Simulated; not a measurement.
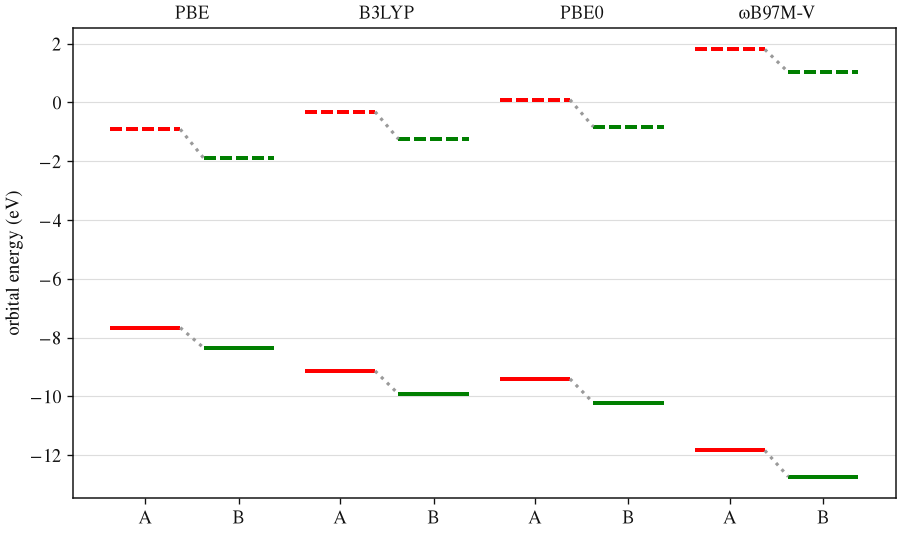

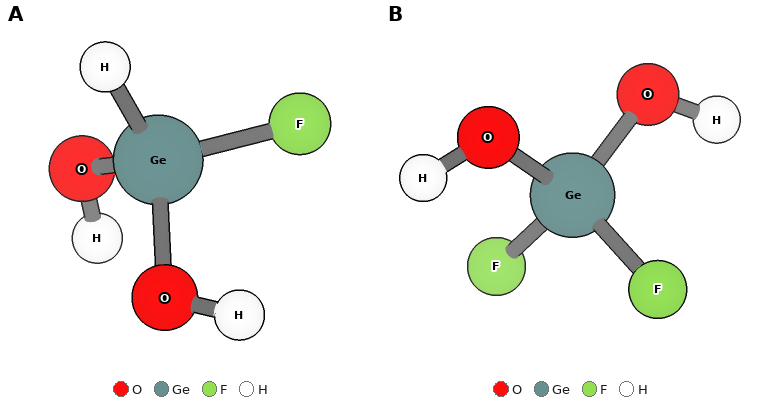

One change: A, GeH₃O₂F (SMILES [OH][GeH]([OH])[F]), becomes B, GeH₂O₂F₂ (SMILES [OH][Ge]([OH])([F])[F]). H on Ge is replaced by F. HOMO (solid) and LUMO (dashed) computed in def2-TZVPP at PBE0-D4/def2-TZVP geometries, both minima by their frequencies, gas phase. Empty levels above zero depend strongly on the basis.

### What does the change do to HOMO and LUMO?

PBE: the HOMO falls by 0.68 eV, the LUMO falls by 0.98 eV, and the separation goes from 6.75 to 6.46 eV. B3LYP: the HOMO falls by 0.79 eV, the LUMO falls by 0.93 eV, and the separation goes from 8.82 to 8.68 eV. PBE0: the HOMO falls by 0.81 eV, the LUMO falls by 0.92 eV, and the separation goes from 9.50 to 9.39 eV. ωB97M-V: the HOMO falls by 0.89 eV, the LUMO falls by 0.77 eV, and the separation goes from 13.65 to 13.77 eV.

### Do the functionals agree on the effect?

They agree on the direction for both levels; the HOMO shift lies between −0.89 and −0.68 eV and the LUMO shift between −0.98 and −0.77 eV, while the separations themselves differ by up to 7.3 eV between functionals.
